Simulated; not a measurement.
# Ni3PtC: magnetic order and moments

The task, for Ni3PtC: relax the cell, then find which magnetic order is lowest.

Method: DFT PBE, scalar-relativistic, plane waves, PAW for the base; runs at other levels say so in their headings and inputs.

## (1) The starting structure

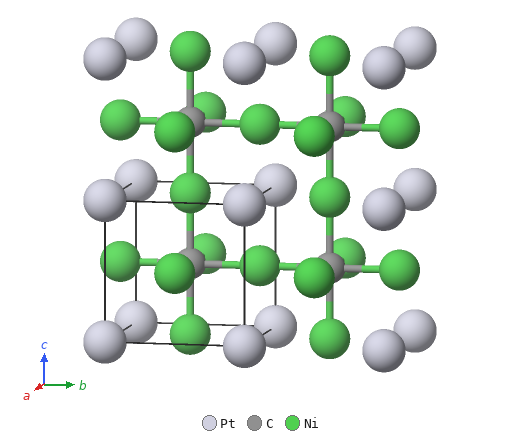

The starting structure, seen slightly off an axis (platinum light grey, carbon grey, nickel green). 1×2×2 cells are drawn. Atoms on the faces are drawn again on the opposite ones.

Coordinates:

```cif
data_structure
_symmetry_space_group_name_H-M 'P 1'
_symmetry_Int_Tables_number 1
_cell_length_a 3.7780
_cell_length_b 3.7780
_cell_length_c 3.7780
_cell_angle_alpha 90.000
_cell_angle_beta 90.000
_cell_angle_gamma 90.000
_cell_volume 53.92
loop_
_atom_site_label
_atom_site_type_symbol
_atom_site_fract_x
_atom_site_fract_y
_atom_site_fract_z
_atom_site_occupancy
Pt1 Pt 0.00000 0.00000 0.00000 1
C1 C 0.50000 0.50000 0.50000 1
Ni1 Ni 0.50000 0.50000 0.00000 1
Ni2 Ni 0.50000 0.00000 0.50000 1
Ni3 Ni 0.00000 0.50000 0.50000 1
```

This is a hypothetical structure, made by putting the elements on a prototype's sites.

## (2) A first look at the start

File input.yaml:

```yaml
crystal:
  lattice:
    - [3.7779700475, 0.0, 0.0]
    - [0.0, 3.7779700475, 0.0]
    - [0.0, 0.0, 3.7779700475]
  atoms:
    - { symbol: Pt, position: [0.0, 0.0, 0.0] }
    - { symbol: C, position: [0.5, 0.5, 0.5] }
    - { symbol: Ni, position: [0.5, 0.5, 0.0], spin: 1.0 }
    - { symbol: Ni, position: [0.5, 0.0, 0.5], spin: 1.0 }
    - { symbol: Ni, position: [0.0, 0.5, 0.5], spin: 1.0 }
basis:
  ecutwfc: 420
kpoints:
  mp_grid: { grid: [6, 6, 6] }
hamiltonian:
  xc: pbe
scf:
  occupations: { method: gaussian, width: 0.1 }
  lower_state_search: "off"
output:
  forces: true
  stress: true
  eigenvalues: true
  populations: true
magnetization:
  spin_polarized: true
```

Launch:

```bash
$ dft run input.yaml --threads 1 --pin off --max-ram 2560MiB --backend cpu --events-out ev --progress --plain --runs-dir out
```

The log of the run, shortened:

```text
[...]
SCF converged after 19 iterations
Magnetization: 0.7311 μB (38.3656 up, 37.6344 down)
Absolute magnetization: 0.7392 μB (∫|ρ↑−ρ↓|, with the PAW one-centre terms)
Spin contamination: 0.0044 ħ² per cell (⟨S²⟩ above its minimum at these occupations)
Per-site moments (μB) at R_I (Å): [(0.14452376691696361, 1.1019641488791019), (0.016332983621261427, 0.779206322296875), (0.17795628994909363, 0.779206322296875), (0.1779562899490931, 0.779206322296875), (0.1779562899490936, 0.779206322296875)]
Free energy (F): -30292.372436 eV
[...]
E sigma→0 (E₀):  -30292.355741 eV
Entropy (-TS):   -0.033391 eV (-6.678 meV/atom)
Fermi energy:    18.746458 eV
[...]
--- Forces (eV/Å), atoms counted from 1 ---
  atom   1  Pt    -0.00000000     0.00000000     0.00000000
  atom   2  C      0.00000000    -0.00000000    -0.00000000
  atom   3  Ni    -0.00000000     0.00000000    -0.00000000
  atom   4  Ni     0.00000000    -0.00000000     0.00000000
  atom   5  Ni     0.00000000    -0.00000000     0.00000000
[...]
--- Stress (GPa, compression-positive) ---
        5.852355       0.000000       0.000000
        0.000000       5.852355       0.000000
        0.000000       0.000000       5.852355
  P = ⅓ Tr σ = 5.8524 GPa (58.524 kbar)
--- Band table (eV; the first three rows and the last of 40) ---
[...]
--- Löwdin populations: 5 sites ---
  site symbol       q [e]    m [muB]
     0     Pt     18.0754     0.1532
     1      C      4.8820     0.0384
     2     Ni     17.4518     0.1809
     3     Ni     17.4518     0.1809
     4     Ni     17.4518     0.1809
  spilling = 0.009041 (of n_electrons = 76.000000)
```

Run time: 15 s. Hardware: 1 thread of Arm Neoverse V1, shared host; peak memory 0.38 GiB.

Per atom:

| atom | moment in the atom's sphere (μB) | Löwdin electrons |
| --- | --- | --- |
| Pt1 | 0.14 | 18.08 |
| C2 | 0.02 | 4.88 |
| Ni3 | 0.18 | 17.45 |
| Ni4 | 0.18 | 17.45 |
| Ni5 | 0.18 | 17.45 |

The Löwdin counts miss 0.69 of the 76 electrons, which the atomic orbitals do not span, so they are no charges.

From the probe: pressure 5.9 GPa, largest force 0.00 eV/Å, gap on this mesh none (metal). By this gap the next run takes a mesh of 10×10×10.

## (3) Full relaxation

File input.yaml:

```yaml
crystal:
  lattice:
    - [3.7779700475, 0.0, 0.0]
    - [0.0, 3.7779700475, 0.0]
    - [0.0, 0.0, 3.7779700475]
  atoms:
    - { symbol: Pt, position: [0.0, 0.0, 0.0], spin: 0.16 }
    - { symbol: C, position: [0.5, 0.5, 0.5] }
    - { symbol: Ni, position: [0.5, 0.5, 0.0], spin: 0.2 }
    - { symbol: Ni, position: [0.5, 0.0, 0.5], spin: 0.2 }
    - { symbol: Ni, position: [0.0, 0.5, 0.5], spin: 0.2 }
basis:
  ecutwfc: 420
kpoints:
  mp_grid: { grid: [10, 10, 10] }
hamiltonian:
  xc: pbe
scf:
  occupations: { method: gaussian, width: 0.1 }
output:
  forces: true
  stress: true
  eigenvalues: true
  populations: true
  write_density: true
  write_potential: true
  elf: true
  volumetric_format: npy
magnetization:
  spin_polarized: true
relax:
  adjacent_minimum: "off"
  f_tol: 0.01
  max_steps: 80
  cell: { stress_tol: 0.05 }
```

Launch:

```bash
$ dft run input.yaml --threads 1 --pin off --max-ram 2560MiB --backend cpu --events-out ev --progress --plain --runs-dir out
```

The log of the run:

```text
Warning: RAYON_NUM_THREADS=1 ignored (pool sized by the plan → 1); use --threads N
Engine: dft, aarch64-unknown-linux-gnu
Pseudopotentials: kind: paw
Pseudopotential: Pt, paw, valence charge 18, recommended cutoff 420 eV (normal), Pt.paw
Pseudopotential: C, paw, valence charge 4, recommended cutoff 420 eV (normal), C.paw
Pseudopotential: Ni, paw, valence charge 18, recommended cutoff 420 eV (normal), Ni.paw
Functional definition: PBE
  parameter kappa = 0.804
  parameter beta = 0.06672455060314922
  exchange = pbe_x(kappa = kappa, mu = beta*pi^2/3)
  correlation = pbe_c(beta = beta)
Crystal: 5 atoms, lattice volume = 53.923 Å³
Basis set: ecut = 420 eV, 1021 PW (Γ), exchange–correlation on 54×54×54 points (8 copies of the dense FFT grid, shifted against one another)
Bands: 47, of which v1, the nominal top of the filled ones, is band 38 counted from 1 (37 counted from 0)
Symmetry: 48 space group operations
Space group: Pm-3m (ITA 221), of the structure as read, at distance tolerance 3.8e-5 Å
Magnetic group: BNS 221.92 (UNI 1594), of the structure as read, at distance tolerance 3.8e-5 Å
k-points: 56 of 1000
Non-local potential: Pt, projectors of the file, l = 0: 3, l = 1: 2, l = 2: 2, l = 3: 1
Non-local potential: C, projectors of the file, l = 0: 2, l = 1: 2, l = 2: 1
Non-local potential: Ni, projectors of the file, l = 0: 3, l = 1: 2, l = 2: 3, l = 3: 1
PAW form: soft (Blöchl's): semilocal exchange-correlation on the pseudo side does not see the compensation charge
PAW one-centre angular grid: Pt, 590 points (default); XC on 64 Gauss nodes
PAW one-centre angular grid: C, 110 points (default); XC on 64 Gauss nodes
PAW one-centre angular grid: Ni, 590 points (default); XC on 64 Gauss nodes
Initial density: superposition of atomic densities (chi_scale 0.1, normalization cell, long waves kept (reshape's long-wave potential 0.01 eV rms))
Starting moments: Σ|m| = 0.76 μB on 4 of 5 sites
Initial wavefunctions: pseudopotential atomic-orbital guess
Functional: x = pbe(κ = 0.804, μ = 0.2195149727645171), c = pbe(β = 0.06672455060314922)
SCF iter   1: F=—  HF=-30289.549524 eV  |F-HF|=—  |Δ(HF+E_count)|=         —  Δρ=5.34e-2 (↑5.25e-2 ↓5.34e-2)  dr2=6.89e0  dr2_m=2.68e-2  M=0.815 μB ∫|m|=0.820 μB  β_m=0.30  ethr=3.10e-3  ⟨swp⟩=5.8  Hψ=16592  notcnv=0  defer=93
Mixer restart at iter 1: flushing history
preconditioner: auto → Kerker (q_TF=auto, 2.889 Å⁻¹)  [metal: Δε(μ)=0.003 eV  Ē_g=8.578 eV  σ=0.100 eV  W_gap=0.02  n_scr=26 (ndim 8)  ℏωp=33.5 eV  f_vac=0.000  D(μ)=9.68/eV (n_scr^D=170)]
spin=Collinear: Kerker preconditioning applied to the charge; magnetization (m = ρ↑ − ρ↓) channel mixes plain (no charge-response kernel on spin).
SCF iter   2: F=—  HF=-30289.214891 eV  |F-HF|=—  |Δ(HF+E_count)|=   3.35e-1  Δρ=3.82e-2 (↑3.82e-2 ↓3.22e-2)  dr2=3.44e0  dr2_m=1.17e-2  M=0.822 μB ∫|m|=0.826 μB  β_m=0.43  ethr=3.10e-3  ⟨swp⟩=2.0  Hψ=6755  notcnv=0  defer=304
SCF iter   3: F=—  HF=-30291.220408 eV  |F-HF|=—  |Δ(HF+E_count)|=    2.01e0  Δρ=1.77e-2 (↑1.77e-2 ↓1.62e-2)  dr2=9.96e-1  dr2_m=8.42e-4  M=0.779 μB ∫|m|=0.786 μB  β_m=0.58  ethr=3.10e-3  ⟨swp⟩=2.5  Hψ=7381  notcnv=0  defer=306
SCF iter   4: F=—  HF=-30292.297059 eV  |F-HF|=—  |Δ(HF+E_count)|=    1.08e0  Δρ=2.35e-2 (↑1.70e-2 ↓2.35e-2)  dr2=8.07e-1  dr2_m=6.55e-3  M=0.657 μB ∫|m|=0.668 μB  β_m=0.66  ethr=1.31e-3  ⟨swp⟩=2.0  Hψ=6927  notcnv=0  defer=315
SCF iter   5: F=—  HF=-30292.371948 eV  |F-HF|=—  |Δ(HF+E_count)|=   7.49e-2  Δρ=7.24e-3 (↑7.24e-3 ↓3.81e-3)  dr2=3.05e-2  dr2_m=3.94e-3  M=0.532 μB ∫|m|=0.541 μB  β_m=0.83  ethr=1.06e-3  ⟨swp⟩=2.3  Hψ=8248  notcnv=0  defer=310
SCF iter   6: F=—  HF=-30292.392919 eV  |F-HF|=—  |Δ(HF+E_count)|=         —  Δρ=1.11e-2 (↑1.11e-2 ↓9.49e-3)  dr2=3.90e-3  dr2_m=5.17e-2  M=0.250 μB ∫|m|=0.260 μB  β_m=0.83  ethr=4.01e-5  ⟨swp⟩=2.0  Hψ=8666  notcnv=0  defer=306
Mixer restart at iter 6: flushing history
SCF iter   7: F=—  HF=-30292.392957 eV  |F-HF|=—  |Δ(HF+E_count)|=   3.81e-5  Δρ=7.00e-3 (↑4.39e-3 ↓7.00e-3)  dr2=2.57e-3  dr2_m=1.59e-2  M=0.147 μB ∫|m|=0.153 μB  β_m=0.92  ethr=5.13e-6  ⟨swp⟩=2.0  Hψ=8597  notcnv=0  defer=308
SCF iter   8: F=—  HF=-30292.410160 eV  |F-HF|=—  |Δ(HF+E_count)|=   1.72e-2  Δρ=8.51e-3 (↑8.51e-3 ↓6.39e-3)  dr2=6.74e-2  dr2_m=6.37e-4  M=0.057 μB ∫|m|=0.058 μB  β_m=0.52  ethr=3.38e-6  ⟨swp⟩=3.0  Hψ=10912  notcnv=0  defer=307  recentre
SCF iter   9: F=—  HF=-30292.391683 eV  |F-HF|=—  |Δ(HF+E_count)|=   1.85e-2  Δρ=1.71e-3 (↑1.30e-3 ↓1.71e-3)  dr2=9.04e-5  dr2_m=1.11e-3  M=0.048 μB ∫|m|=0.050 μB  β_m=0.81  ethr=3.38e-6  ⟨swp⟩=2.9  Hψ=10630  notcnv=0  defer=308
SCF iter  10: F=—  HF=-30292.391715 eV  |F-HF|=—  |Δ(HF+E_count)|=   3.18e-5  Δρ=3.17e-4 (↑9.68e-5 ↓3.17e-4)  dr2=4.84e-5  dr2_m=1.17e-5  M=0.007 μB ∫|m|=0.007 μB  β_m=0.91  ethr=1.19e-7  ⟨swp⟩=2.0  Hψ=9409  notcnv=0  defer=308
SCF iter  11: F=—  HF=-30292.391644 eV  |F-HF|=—  |Δ(HF+E_count)|=   7.17e-5  Δρ=6.85e-5 (↑6.85e-5 ↓2.92e-5)  dr2=1.76e-6  dr2_m=7.91e-7  M=0.002 μB ∫|m|=0.002 μB  β_m=0.95  ethr=6.37e-8  ⟨swp⟩=2.0  Hψ=7521  notcnv=0  defer=308
SCF iter  12: F=—  HF=-30292.391645 eV  |F-HF|=—  |Δ(HF+E_count)|=   1.63e-6  Δρ=4.96e-5 (↑4.96e-5 ↓2.63e-5)  dr2=2.09e-6  dr2_m=1.21e-7  M=0.001 μB ∫|m|=0.001 μB  β_m=0.98  ethr=2.31e-9  ⟨swp⟩=2.0  Hψ=8058  notcnv=0  defer=308
SCF iter  13: F=—  HF=-30292.391645 eV  |F-HF|=—  |Δ(HF+E_count)|=   3.23e-7  Δρ=3.89e-6 (↑3.30e-6 ↓3.89e-6)  dr2=6.91e-9  dr2_m=3.88e-9  M=0.000 μB ∫|m|=0.000 μB  β_m=0.99  ethr=2.31e-9  ⟨swp⟩=2.0  Hψ=6782  notcnv=0  defer=308
SCF iter  14: F=—  HF=-30292.391645 eV  |F-HF|=—  |Δ(HF+E_count)|=   9.32e-9  Δρ=4.05e-6 (↑3.83e-6 ↓4.05e-6)  dr2=2.01e-8  dr2_m=1.42e-10  M=0.000 μB ∫|m|=0.000 μB  β_m=0.99  ethr=9.09e-12  ⟨swp⟩=2.0  Hψ=9509  notcnv=0  defer=308
SCF iter  15: F=-30292.391645 eV  HF=-30292.391645 eV  |F-HF|=1.71e-10  |Δ(HF+E_count)|=   2.17e-9  Δρ=5.75e-7 (↑5.75e-7 ↓4.22e-7)  dr2=3.57e-10  dr2_m=6.07e-12  M=0.000 μB ∫|m|=0.000 μB  ethr=9.09e-12  ⟨swp⟩=11.2  Hψ=32567  notcnv=0
WARN: the starting moments were not kept: the SCF closed with an absolute magnetisation of 1.3e-5 μB, where they sum to 0.76 μB in size (4 sites). That is at most 0.1 of that sum. Measured as dr2_m measures the in/out step, that magnetisation stands 1.0e-10 eV from none, at or under the dr2_threshold of 1.0e-7 eV: it is no larger than a step whose dr2_m would equal this threshold. The system may hold no moment; this SCF shows only that its start led to no more than that. To try another start: raise the starting moments (crystal.atoms[].spin, magnetization.per_species, magnetization.initial_magnetization, or on a non-collinear deck that types none of these the spinor_matrix: blocks that start its atoms; where the total moment is fixed, keep their sum and leave initial_magnetization as it is; typed ones take the place of any that the run laid by itself, positive ones on a crystal's lanthanoids without a Hubbard term where scf.initial_density.shell_occupations: [] is typed) or, if the notice of its spin-set hold's release reads "site moments contracting" or "site moments show no strong build", lengthen the hold (scf.mixing.spin_hold: { on: { confirm: 4 } }). Each may lead to a state that holds a moment. A second SCF, from the converged charge density, with the starting moments and any scf.initial_density.shell_occupations laid on it anew, would have followed, and was not run: the deck does not ask for one (magnetization.retry_lost_moments is false, the default). To let it run, set magnetization.retry_lost_moments: true and run the deck again, where that key's refused combinations let it; where memory then withholds it, that run's warning says so.
SCF 1 converged in 15 iterations: F = -30292.391645 eV  dr2 = 3.57e-10
relax step   1: F+E_penalty+E_count = -30292.39164490 eV  Δ(F+E_penalty+E_count) = +0.000e0 eV  max|allowed force component| = 2.390e-28 eV/Å  Δτ_max = 0.0000 Å  P = +5.726 GPa  Ω = 53.923 Å³  (15 SCF iters, dr2 threshold 1.00e-7 eV, accepted)
[... 20 lines left out ...]
relax step   2: F+E_penalty+E_count = -30292.41042809 eV  Δ(F+E_penalty+E_count) = -1.878e-2 eV  max|allowed force component| = 1.217e-29 eV/Å  Δτ_max = 0.0000 Å  P = +2.047 GPa  Ω = 54.739 Å³  energy of the carried Pulay correction = -8.753e-4 eV  (11 SCF iters, dr2 threshold 5.00e-7 eV, accepted)
[... 15 lines left out ...]
relax step   3: F+E_penalty+E_count = -30292.41300383 eV  Δ(F+E_penalty+E_count) = -2.576e-3 eV  max|allowed force component| = 5.406e-29 eV/Å  Δτ_max = 0.0000 Å  P = +0.088 GPa  Ω = 55.204 Å³  energy of the carried Pulay correction = -1.368e-3 eV  (10 SCF iters, dr2 threshold 5.00e-7 eV, accepted)
[... 13 lines left out ...]
relax step   4: F+E_penalty+E_count = -30292.41298759 eV  Δ(F+E_penalty+E_count) = +1.625e-5 eV  max|allowed force component| = 1.123e-29 eV/Å  Δτ_max = 0.0000 Å  P = -0.000 GPa  Ω = 55.225 Å³  energy of the carried Pulay correction = -1.390e-3 eV  (8 SCF iters, dr2 threshold 1.93e-8 eV, accepted)
[... 15 lines left out ...]
relax step   5: F+E_penalty+E_count = -30292.41446558 eV  Δ(F+E_penalty+E_count) = -1.478e-3 eV  max|allowed force component| = 1.767e-29 eV/Å  Δτ_max = 0.0000 Å  P = +0.014 GPa  Ω = 55.225 Å³  stress off target by 1.42e-2 GPa  SCF on the basis re-selected at this cell (its energy is not comparable with the rows above)  (10 SCF iters)
basis re-selected at this cell: Δ(F+E_penalty+E_count) = -1.478e-3 eV, ΔP = +0.015 GPa vs the last step (what re-selecting the basis moved, of the pressure what is left beyond the Pulay correction that the steps carried, after the strain that the cell walked since its last selection, with what the two solves' SCF thresholds leave and, on support functions, any second-order correction that the steps lacked; it is no measure of the basis error at this ecutwfc). This SCF's stress stands 1.42e-2 GPa from its target on what of the cell is left free (relax.cell.stress_tol is 5.00e-2 GPa) and its largest allowed force component is 1.77e-29 eV/Å (relax.f_tol is 1.00e-2 eV/Å): within both
SCF converged after 10 iterations
Magnetization: -0.0000 μB (38.0000 up, 38.0000 down)
Absolute magnetization: 0.0000 μB (∫|ρ↑−ρ↓|, with the PAW one-centre terms)
Spin contamination: 0.0000 ħ² per cell (⟨S²⟩ above its minimum at these occupations)
Per-site moments (μB) at R_I (Å): [(-8.703533696891328e-9, 1.1107610157358443), (-1.2057720787745777e-8, 0.7854266465044728), (-6.006876647118111e-8, 0.7854266465044728), (-6.006876622540974e-8, 0.7854266465044728), (-6.006876650992629e-8, 0.7854266465044728)]
Free energy (F): -30292.414466 eV
Harris-Foulkes:  -30292.414466 eV  (|F-HF|=7.28e-12)
Internal energy: -30292.381122 eV  (E = F + TS)
E sigma→0 (E₀):  -30292.397794 eV
Entropy (-TS):   -0.033343 eV (-6.669 meV/atom)
Fermi energy:    18.182214 eV
--- Per-component energies (eV) ---
  E_band       = -1027.391738
  E_kinetic    = 1572.302389
  E_local      = -12580.990341  (includes V_loc(G=0)·N_el)
  E_nonlocal   = 2136.563899
  E_hartree    = 5203.687326
  E_xc         = -564.131394
  E_vxc        = -690.359022  (∫ρ·V_xc dr)
  E_paw        = -14443.122033  (= ΣΔE_a)
  E_vpaw       = -1872.285383  (= ΣTr[D̂ρ^β])
  E_aug_tail   = 0.001980  (compensation charges beyond the density's cutoff)
  E_ewald      = -11616.692948
  E_smearing   = -0.033343  (= −TS)
  E_closure    = 0.000000  (closes the sum)
  Σ components = -30292.414466   (vs F -30292.414466, Δ=0.00e0)
--- Forces (eV/Å), atoms counted from 1 ---
  atom   1  Pt     0.00000000     0.00000000     0.00000000
  atom   2  C      0.00000000    -0.00000000    -0.00000000
  atom   3  Ni     0.00000000     0.00000000     0.00000000
  atom   4  Ni    -0.00000000     0.00000000    -0.00000000
  atom   5  Ni    -0.00000000     0.00000000     0.00000000
  max |Σ_I F_I| component: 2.73e-29 eV/Å
--- Stress (GPa, compression-positive) ---
        0.014239       0.000000      -0.000000
        0.000000       0.014239      -0.000000
       -0.000000      -0.000000       0.014239
  P = ⅓ Tr σ = 0.0142 GPa (0.142 kbar)
--- Band table (eV; the first three rows and the last of 112) ---
  k-point 0 ↑: bands = ["-85.1186", "-85.1067", "-85.1067", "-79.5230", "-45.9171", "-45.9171", "-45.9171", "-45.3151", "-45.3151", "-45.3151", "-45.3076", "-45.3076", "-45.3076", "-33.7594", "-33.7594", "-33.7594", "4.6170", "11.4720", "13.3510", "13.3510", "13.9858", "13.9858", "13.9858", "14.8533", "14.8533", "14.8533", "15.8667", "15.8667", "15.8667", "16.5219", "16.5219", "17.4599", "17.4599", "17.4599", "17.7336", "17.8554", "17.8554", "18.4867", "18.4867", "18.4867", "21.1869", "24.4007", "24.4007", "24.4007", "26.2816", "26.2816", "29.5449"]
[... 3 lines left out ...]
--- Relaxed structure (4 steps of the walk, 4 accepted, 1 SCFs on fresh bases) ---
  F+E_penalty+E_count = -30292.41446558 eV   max|allowed force component| = 1.767e-29 eV/Å   (the final SCF, on the basis selected at the relaxed cell)
  cell:  # Å, volume = 55.2249 Å³
    - [3.8081291951732017, -2.8888949165808538e-34, -3.2098832406453924e-35]
    - [-3.2098832406453932e-34, 3.8081291951732017, -3.209883240645393e-35]
    - [-4.172848212839011e-34, -3.209883240645393e-35, 3.8081291951732017]
  atoms:
    - { symbol: Pt, position: [1.0535433495684763e-34, -6.75457228148648e-35, -8.92113320193279e-36] }
    - { symbol: C, position: [0.5, 0.5, 0.5] }
    - { symbol: Ni, position: [0.5, 0.5, -4.248158667543792e-37] }
    - { symbol: Ni, position: [0.5, 7.689167188360668e-35, 0.5] }
    - { symbol: Ni, position: [-3.0586742406724064e-35, 0.5, 0.5] }
--- Löwdin populations: 5 sites ---
  site symbol       q [e]    m [muB]
     0     Pt     18.0863    -0.0000
     1      C      4.8869    -0.0000
     2     Ni     17.4509    -0.0000
     3     Ni     17.4509    -0.0000
     4     Ni     17.4509    -0.0000
  spilling = 0.008872 (of n_electrons = 76.000000)
```

Wall time 2.4 min (1 thread of Arm Neoverse V1, shared host); peak memory 0.52 GiB.

The steps of the relaxation:

```
step  energy from step 1 (eV/cell)  largest force component (eV/Å)  pressure (GPa)  volume (Å³)
   1                        0.0000                          0.0000            5.73        53.92
   2                       -0.0188                          0.0000            2.05        54.74
   3                       -0.0214                          0.0000            0.09        55.20
   4                       -0.0213                          0.0000            0.00        55.22
   5                       -0.0228                          0.0000            0.01        55.22
```

Step 1 is the start. Step 5 repeats the geometry before it on a plane-wave basis chosen anew for that cell, so its energy need not be comparable with the rows above.

|  | before | after | change |
| --- | --- | --- | --- |
| a (Å) | 3.778 | 3.808 | +0.8 % |
| b (Å) | 3.778 | 3.808 | +0.8 % |
| c (Å) | 3.778 | 3.808 | +0.8 % |
| volume (Å³/atom) | 10.78 | 11.04 | +2.4 % |
| shortest distance (Å) | 1.889 | 1.904 | +0.8 % |
| space group (0.01 Å) | Pm-3m | Pm-3m | same |

The run keeps the 48 symmetry operations of the start, so it could not have lowered the symmetry.

Site by site:

| atom | Löwdin electrons |
| --- | --- |
| Pt1 | 18.09 |
| C2 | 4.89 |
| Ni3 | 17.45 |
| Ni4 | 17.45 |
| Ni5 | 17.45 |

The Löwdin counts miss 0.67 of the 76 electrons, which the atomic orbitals do not span, so they are no charges.

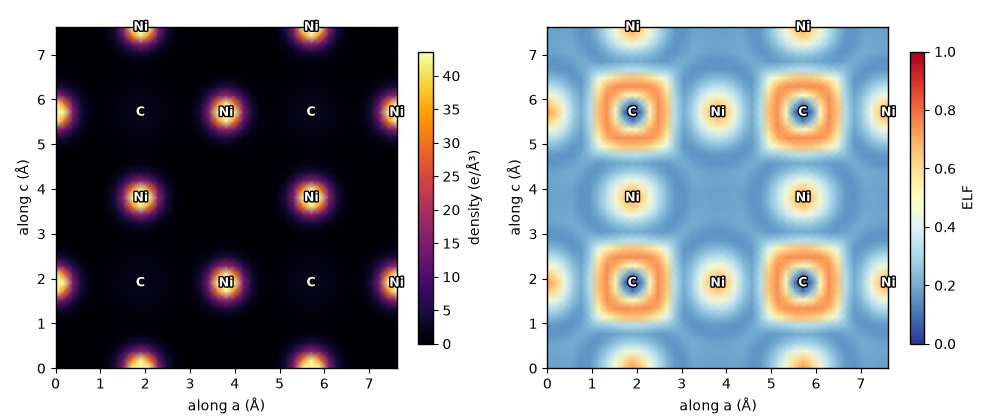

Density (left) and ELF (right) in a lattice plane of the grid's cell (edges 3.81 and 3.81 Å, at 0.500 of the third edge), which holds C and Ni. Only atoms in the plane are labelled; the density scale stops at 43.62 e/Å³. Both are smooth fields of the valence electrons: close to the nuclei they are not physical.

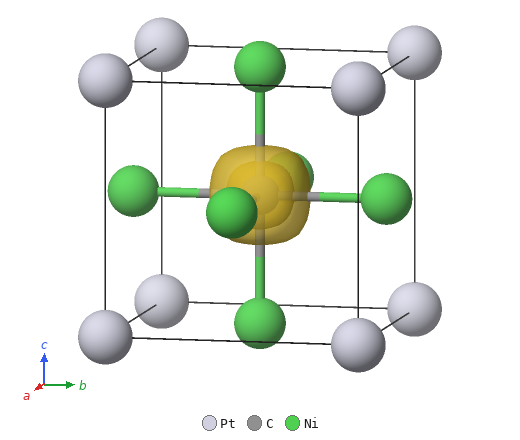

Surface of ELF = 0.69, drawn in one cell.

Maxima of ELF outside the ion cores: 0.75 in the shell around C, 0.6 Å from C.

(Continued in part 2 of 2.)
